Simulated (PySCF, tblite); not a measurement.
# C2H8BF2NSi: geometry, infrared bands and NMR shifts

Aim: predict the infrared bands and NMR shifts of C2H8BF2NSi (`FB(F)CCN[SiH3]`).

Computed with tblite 0.8.0 and PySCF 2.14.0, with density-fitted response routines of our own, on a single molecule in the gas phase. Atoms are numbered from 0 throughout.

## (1) The starting structure

15 atoms, charge 0, multiplicity 1; geometry from: force field or distance geometry start.

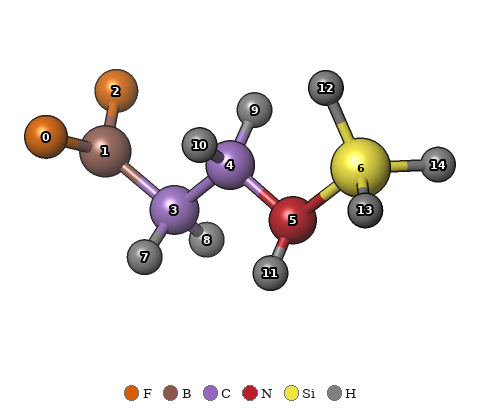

As it starts; fluorine orange, boron brown, carbon purple, nitrogen red, silicon yellow, hydrogen grey, atoms numbered.

## (2) Optimising the geometry with GFN2-xTB

Job settings and geometry (Å):

```
{"job": {"kind": "relax", "xc": "GFN2-xTB", "basis": "xTB"}, "charge": 0, "multiplicity": 1}
F     -2.530900     1.813100     0.954700
B     -2.509300     0.801900    -0.098000
F     -2.911200     1.194000    -1.425200
C     -1.483500    -0.368900     0.163300
C     -0.103400     0.148600    -0.114500
N      0.801800    -0.949500     0.123700
Si     2.457000    -0.361500    -0.214700
H     -1.523300    -0.564900     1.285200
H     -1.674800    -1.303700    -0.364400
H      0.002700     0.556700    -1.143600
H      0.174400     0.983700     0.579100
H      0.672200    -1.372100     1.061900
H      2.344700     1.080200    -0.514900
H      3.279100    -0.524900     1.005800
H      3.000200    -1.124800    -1.320400
```

Run with:

```
> OMP_NUM_THREADS=1 python probes_run.py task.json out
```

One launch serves the whole session: the jobs run in the order shown.

The program printed:

```text
step      E/eV     max force
  0    -647.22558    3.566
  1    -647.76936    2.350
  2    -647.97061    2.478
  3    -648.05212    0.685
  4    -648.10016    0.486
  5    -648.13936    0.723
  6    -648.15878    0.595
  7    -648.18139    0.326
  8    -648.19738    0.404
  9    -648.21328    0.345
 10    -648.22678    0.263
 11    -648.23912    0.199
 12    -648.24791    0.197
 13    -648.25413    0.193
 14    -648.25935    0.166
 15    -648.26401    0.152
 16    -648.26758    0.141
 17    -648.27016    0.129
 18    -648.27233    0.137
 19    -648.27473    0.133
 20    -648.27794    0.137
 21    -648.28196    0.167
 22    -648.28617    0.172
 23    -648.29041    0.182
 24    -648.29568    0.199
 25    -648.30308    0.253
 26    -648.31161    0.244
 27    -648.31823    0.182
 28    -648.32243    0.131
 29    -648.32595    0.160
 30    -648.32988    0.201
 31    -648.33384    0.154
 32    -648.33685    0.140
 33    -648.33901    0.118
 34    -648.34131    0.117
 35    -648.34429    0.133
 36    -648.34722    0.135
 37    -648.34902    0.077
 38    -648.34994    0.064
 39    -648.35078    0.079
 40    -648.35183    0.085
 41    -648.35308    0.107
 42    -648.35447    0.106
 43    -648.35608    0.102
 44    -648.35823    0.105
 45    -648.36078    0.132
 46    -648.36341    0.141
 47    -648.36649    0.147
 48    -648.37009    0.183
 49    -648.37502    0.199
 50    -648.38167    0.242
 51    -648.38932    0.238
 52    -648.39091    0.451
 53    -648.39870    0.250
 54    -648.40246    0.135
 55    -648.40652    0.128
 56    -648.41123    0.186
 57    -648.41401    0.206
 58    -648.41626    0.110
 59    -648.41813    0.100
 60    -648.42050    0.117
 61    -648.42253    0.129
 62    -648.42451    0.107
 63    -648.42592    0.110
 64    -648.42723    0.094
 65    -648.42842    0.098
 66    -648.42938    0.087
 67    -648.43022    0.105
 68    -648.43111    0.103
 69    -648.43233    0.116
 70    -648.43359    0.122
 71    -648.43461    0.085
 72    -648.43527    0.066
 73    -648.43583    0.067
 74    -648.43641    0.088
 75    -648.43701    0.072
 76    -648.43752    0.056
 77    -648.43795    0.052
 78    -648.43841    0.053
 79    -648.43906    0.065
 80    -648.43988    0.076
 81    -648.44086    0.082
 82    -648.44181    0.092
 83    -648.44286    0.080
 84    -648.44363    0.064
 85    -648.44434    0.056
 86    -648.44479    0.053
 87    -648.44521    0.055
 88    -648.44560    0.048
 89    -648.44620    0.052
 90    -648.44687    0.052
 91    -648.44774    0.058
 92    -648.44856    0.079
 93    -648.44968    0.093
 94    -648.45070    0.071
 95    -648.45121    0.037
 96    -648.45140    0.037
 97    -648.45161    0.045
 98    -648.45186    0.042
 99    -648.45236    0.049
100    -648.45290    0.048
101    -648.45349    0.044
102    -648.45397    0.052
103    -648.45439    0.056
104    -648.45483    0.055
105    -648.45547    0.068
106    -648.45651    0.083
107    -648.45829    0.117
108    -648.46114    0.158
109    -648.46492    0.171
110    -648.46793    0.272
111    -648.47076    0.092
112    -648.47230    0.093
113    -648.47263    0.099
114    -648.47323    0.118
115    -648.47380    0.060
116    -648.47434    0.042
117    -648.47514    0.047
118    -648.47543    0.048
119    -648.47576    0.043
120    -648.47624    0.047
121    -648.47656    0.041
122    -648.47683    0.035
123    -648.47704    0.031
124    -648.47730    0.032
125    -648.47750    0.037
126    -648.47781    0.044
127    -648.47809    0.043
128    -648.47833    0.033
129    -648.47851    0.030
130    -648.47868    0.031
131    -648.47887    0.031
132    -648.47908    0.043
133    -648.47937    0.059
134    -648.47979    0.069
135    -648.48033    0.061
136    -648.48091    0.051
137    -648.48141    0.051
138    -648.48184    0.066
139    -648.48232    0.065
140    -648.48294    0.064
141    -648.48378    0.073
142    -648.48490    0.068
143    -648.48610    0.074
144    -648.48707    0.060
145    -648.48733    0.085
146    -648.48827    0.058
147    -648.48862    0.051
148    -648.48895    0.047
149    -648.48930    0.039
150    -648.48947    0.035
151    -648.48965    0.026
152    -648.48971    0.015
153    -648.48974    0.011
154    -648.48975    0.007
```

Relaxation path: (not every step is listed)

```
step  energy from step 0 (eV)  largest force (eV/Å)
   0                   0.0000                3.5662
   1                  -0.5438                2.3498
   2                  -0.7450                2.4777
   3                  -0.8265                0.6847
   4                  -0.8746                0.4855
   5                  -0.9138                0.7234
   6                  -0.9332                0.5954
   7                  -0.9558                0.3257
   8                  -0.9718                0.4044
  22                  -1.0606                0.1724
  36                  -1.1216                0.1349
  50                  -1.1561                0.2416
  64                  -1.2016                0.0943
  78                  -1.2128                0.0528
  92                  -1.2230                0.0793
 106                  -1.2309                0.0832
 120                  -1.2507                0.0474
 134                  -1.2542                0.0686
 148                  -1.2634                0.0471
 149                  -1.2637                0.0387
 150                  -1.2639                0.0354
 151                  -1.2641                0.0256
 152                  -1.2641                0.0147
 153                  -1.2642                0.0107
 154                  -1.2642                0.0071
```

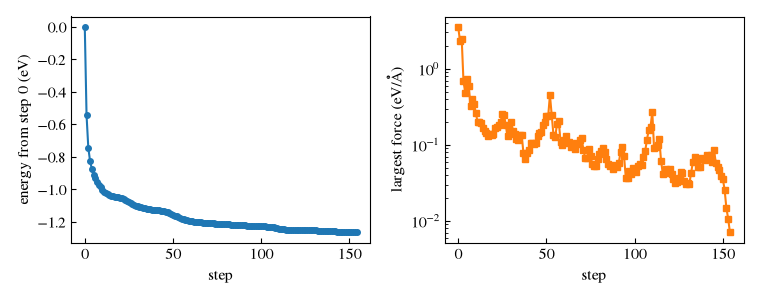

Energy and force, step by step.

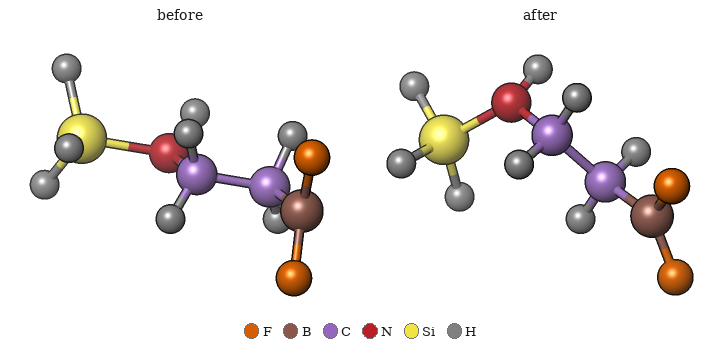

Before and after, at one scale.

Distances of close pairs at the start and the end, largest changes first:

```
   bond  before (Å)  after (Å)  change (Å)
  F0–B1       1.460      1.318      -0.142
  B1–F2       1.441      1.318      -0.123
 N5–Si6       1.789      1.721      -0.068
  C3–C4       1.500      1.545      +0.045
  C3–H7       1.140      1.095      -0.044
 N5–H11       1.037      1.009      -0.028
 C4–H10       1.121      1.095      -0.025
Si6–H14       1.449      1.474      +0.025
```

The next job starts from the end point, and lists it.

## (3) Infrared spectrum with GFN2-xTB

Job settings and geometry (Å):

```
{"job": {"kind": "ir", "xc": "GFN2-xTB", "basis": "xTB"}, "charge": 0, "multiplicity": 1}
F     -2.882575     1.668796     0.292950
B     -2.498516     0.604407    -0.382464
F     -3.312423     0.283286    -1.368099
C     -1.195221    -0.212856    -0.038629
C     -0.020842     0.661622     0.454005
N      1.146936    -0.099134     0.808376
Si     2.291328    -0.672385    -0.341719
H     -1.426650    -0.932898     0.753380
H     -0.863419    -0.799356    -0.896978
H      0.264217     1.356662    -0.337839
H     -0.351074     1.247858     1.318257
H      0.987606    -0.664276     1.629322
H      2.704451     0.503417    -1.106957
H      3.355446    -1.244902     0.477987
H      1.796322    -1.692252    -1.283505
```

The program printed:

```text
mode    cm-1     km/mol
  1      -5.2      0.77
  2      50.4      1.77
  3      79.7      0.21
  4     107.3      1.43
  5     137.7      1.02
  6     274.8      3.53
  7     321.4      6.35
  8     348.7      4.68
  9     440.6     33.32
 10     502.3     36.78
 11     518.1     73.06
 12     573.8     73.58
 13     610.1     78.71
 14     743.8    214.70
 15     758.7     63.71
 16     780.3      1.32
 17     803.4    137.10
 18     822.3    157.34
 19     841.5    334.61
 20     952.1     57.64
 21    1022.7     16.71
 22    1109.9     28.64
 23    1153.2    177.49
 24    1214.5     50.37
 25    1254.6     17.72
 26    1273.5    428.50
 27    1287.9    308.29
 28    1338.9     86.00
 29    1382.5     56.30
 30    1457.6      7.60
 31    1482.8      0.29
 32    2158.4    373.27
 33    2262.7    228.49
 34    2283.6    347.79
 35    2930.5     34.83
 36    2940.5     18.82
 37    2983.0     41.32
 38    2997.8     26.50
 39    3440.8      4.83
```

The strongest bands and the atoms that carry them (share of the mass-weighted mode):

```
cm⁻¹  km/mol                                  atoms
 744   214.7                     H13 49 %, H12 41 %
 842   334.6  Si6 30 %, N5 15 %, H14 11 %, H13 11 %
1153   177.5                       N5 39 %, C4 32 %
1274   428.5                       B1 69 %, F0 20 %
1288   308.3              B1 48 %, F2 13 %, H8 11 %
2158   373.3                               H14 95 %
2263   228.5                               H12 93 %
2284   347.8                               H13 94 %
```

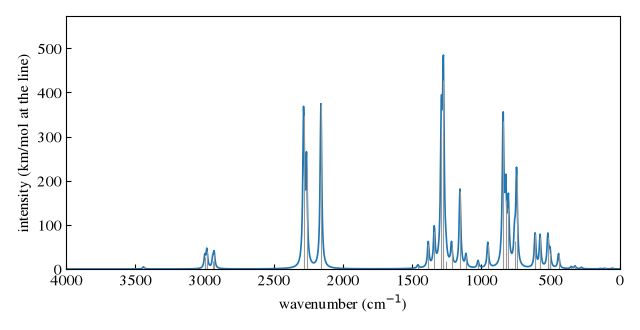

The infrared spectrum from these modes, unscaled. Lines are broadened to a width of 14 cm⁻¹ (Lorentzian).

## (4) Shielding tensors: PBE0/pcSseg-1

The job, as its differences from that of step 3:

```diff
@@ -1,2 +1,2 @@
-{"job": {"kind": "ir", "xc": "GFN2-xTB", "basis": "xTB"}, "charge": 0, "multiplicity": 1}
+{"job": {"kind": "nmr", "xc": "PBE0", "basis": "pcSseg-1"}, "charge": 0, "multiplicity": 1}
 F     -2.882575     1.668796     0.292950
```

Level: GIAO PBE0/pcSseg-1 NMR shielding, non-relativistic, gas phase.

The program printed:

```text
coarse grid: 13080 points
cycle   1  E = -649.2592447194  dE =  6.216e-01  |g| = 6.953e-01  |ddm| = 3.329e+00
cycle   2  E = -649.1981392496  dE =  6.111e-02  |g| = 9.514e-01  |ddm| = 1.010e+00
cycle   3  E = -649.3438907354  dE = -1.458e-01  |g| = 6.496e-02  |ddm| = 6.058e-01
cycle   4  E = -649.3446525992  dE = -7.619e-04  |g| = 2.894e-02  |ddm| = 6.948e-02
cycle   5  E = -649.3448399381  dE = -1.873e-04  |g| = 5.583e-03  |ddm| = 2.487e-02
cycle   6  E = -649.3448448529  dE = -4.915e-06  |g| = 2.072e-03  |ddm| = 5.489e-03
final grid: 122728 points
cycle   7  E = -649.3915301387  dE = -5.820e-05  |g| = 6.202e-03  |ddm| = 2.084e-02
cycle   8  E = -649.3915271658  dE =  2.973e-06  |g| = 7.171e-03  |ddm| = 9.936e-03
cycle   9  E = -649.3915381780  dE = -1.101e-05  |g| = 6.086e-04  |ddm| = 5.609e-03
cycle  10  E = -649.3915382438  dE = -6.577e-08  |g| = 2.692e-04  |ddm| = 7.141e-04
cycle  11  E = -649.3915382585  dE = -1.473e-08  |g| = 5.001e-05  |ddm| = 2.244e-04
cycle  12  E = -649.3915382590  dE = -5.115e-10  |g| = 1.038e-05  |ddm| = 5.237e-05
converged SCF energy = -649.3915382590

GIAO shielding tensors (ppm)
atom      isotropic    diamagn.    paramagn.     s11        s22        s33       span
  0 F      242.510     468.437    -225.926     53.432    294.025    380.073    326.641
  1 B       72.575     192.559    -119.983     45.799     80.740     91.187     45.388
  2 F      233.489     465.589    -232.100     55.155    290.298    355.015    299.860
  3 C      164.127     255.995     -91.868    142.475    164.310    185.595     43.121
  4 C      142.498     244.912    -102.413    116.450    140.873    170.172     53.722
  5 N      236.452     322.680     -86.229    195.777    233.592    279.987     84.210
  6 Si     407.395     880.109    -472.714    360.786    384.097    477.301    116.515
  7 H       30.844      31.866      -1.022     27.504     29.850     35.179      7.675
  8 H       30.172      33.298      -3.126     25.629     30.920     33.967      8.338
  9 H       29.065      32.218      -3.153     23.934     30.205     33.057      9.123
 10 H       28.299      30.793      -2.494     21.797     29.102     33.999     12.202
 11 H       31.949      33.556      -1.608     23.202     30.938     41.706     18.505
 12 H       27.210      29.674      -2.464     23.805     25.660     32.166      8.361
 13 H       27.132      28.911      -1.780     23.626     25.262     32.507      8.882
 14 H       26.840      29.782      -2.942     22.757     25.627     32.136      9.379
```

Wall time 34 s (1 thread of Arm Neoverse N1, shared host); peak memory 0.74 GiB.

The references, computed at this level on geometries of the same kind, shield at (ppm): ¹H TMS 31.72, ¹³C TMS 186.9, ²⁹Si TMS 349.2, ¹⁹F CFCl3 170.9, ¹⁵N NH3 267.7, ¹¹B BF3·OEt2 100.1. Their shielding less the atom's gives the shift. The references are single molecules in the gas phase, so shifts against H2O, NH3, PH3, H3PO4 or CFCl3 are not on the usual liquid scales and can be off by tens of ppm. Atoms listed in one row are averaged.

```
        atoms                             environment  σ (ppm)  δ (ppm)  δ scaled to CDCl3
           C4                     sp3 CH2 bonded to N    142.5     44.4               41.4
           C3                     sp3 CH2 bonded to B    164.1     22.8               20.3
H12, H13, H14       hydrogen on a silicon bonded to N    27.06     4.66                  –
      H9, H10      hydrogen on an sp3 CH2 bonded to N    28.68     3.03               2.97
       H7, H8      hydrogen on an sp3 CH2 bonded to B    30.51     1.21               1.24
          H11  hydrogen on a nitrogen bonded to C, Si    31.95    -0.23                  –
       F0, F2                    fluorine bonded to B    238.0    -67.1                  –
           B1                  boron bonded to C, 2 F     72.6     27.5                  –
           N5             nitrogen bonded to C, Si, H    236.5     31.3                  –
          Si6                silicon bonded to N, 3 H    407.4    -58.2                  –
```

The scaled column applies a straight-line fit of computed shieldings to shifts measured in CDCl3, and one for carbons that bear F (root-mean-square error 0.16 ppm for H, 1.9 ppm for C).

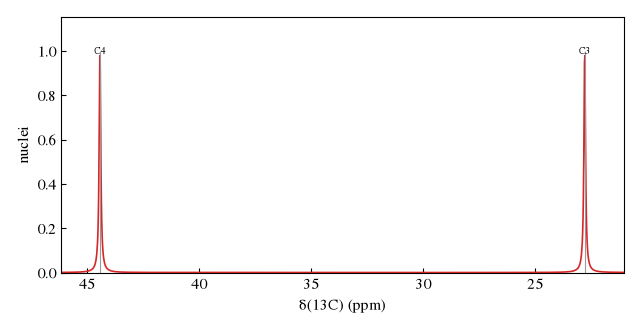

¹³C lines at the computed shifts, without couplings. Lines are broadened to a width of 0.09 ppm (Lorentzian).

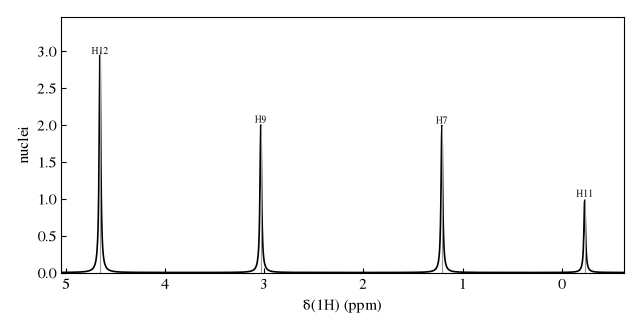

¹H lines at the computed shifts, without couplings. Lines are broadened to a width of 0.02 ppm (Lorentzian).

The run also stored atomic charges by several schemes (e):

```
 atoms  Mulliken    IAO  Hirshfeld  ESP fit
F0, F2     -0.29  -0.31      -0.14    -0.31
    B1      0.75   0.74       0.32     0.72
    C3     -0.49  -0.47      -0.16    -0.38
    C4     -0.02  -0.13      -0.02     0.36
    N5     -0.66  -0.67      -0.24    -0.86
   Si6      0.61   0.74       0.34     0.51
```

IAO charges:

F0 -0.31; B1 0.74; F2 -0.31; C3 -0.47; C4 -0.13; N5 -0.67; Si6 0.74; H7 0.16; H8 0.16; H9 0.13; H10 0.14; H11 0.25; H12 -0.14; H13 -0.12; H14 -0.17

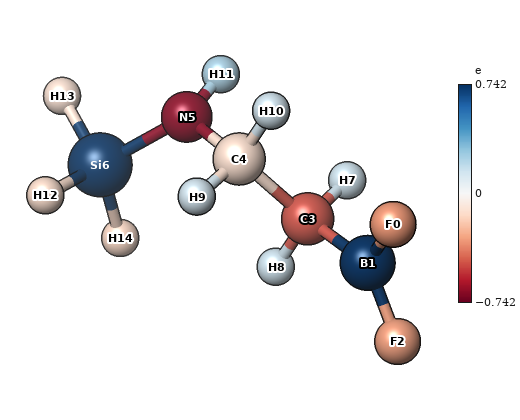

IAO charges, as colours on the atoms.

Mayer bond orders: F0–B1 1.12, B1–F2 1.13, B1–C3 0.98, C3–C4 1.01, C4–N5 0.97, N5–Si6 1.00.

## (5) What came out

```
                                                                 quantity                        value
                                strongest single infrared mode (GFN2-xTB)        1274 cm⁻¹, 428 km/mol
                                             zero-point energy (GFN2-xTB)                65.2 kcal/mol
                                   ¹³C shifts against TMS (PBE0/pcSseg-1)               44.4, 22.8 ppm
   ¹H shifts against TMS (PBE0/pcSseg-1, means over atoms taken as alike)  4.66, 3.03, 1.21, -0.23 ppm
¹⁹F shifts against CFCl3 (PBE0/pcSseg-1, means over atoms taken as alike)                    -67.1 ppm
                              ¹¹B shifts against BF3·OEt2 (PBE0/pcSseg-1)                     27.5 ppm
                                   ¹⁵N shifts against NH3 (PBE0/pcSseg-1)                     31.3 ppm
                                  ²⁹Si shifts against TMS (PBE0/pcSseg-1)                    -58.2 ppm
```

What this shows: Over 154 steps the energy fell by 1.264 eV; of the close pairs, F0–B1 changed most, 1.460 to 1.318 Å. The lowest mode is slightly imaginary (5i cm⁻¹), a soft motion within the noise of the Hessian, so the minimum is not strictly shown. The strongest single mode, at 1274 cm⁻¹, moves mainly B1. GFN2-xTB is a fitted tight-binding method: band positions and strengths are rough. Its intensities can rank the bands wrongly. At PBE0/pcSseg-1: Shielding is most anisotropic at F0, F2 (span 313 ppm, paramagnetic term -229 ppm).
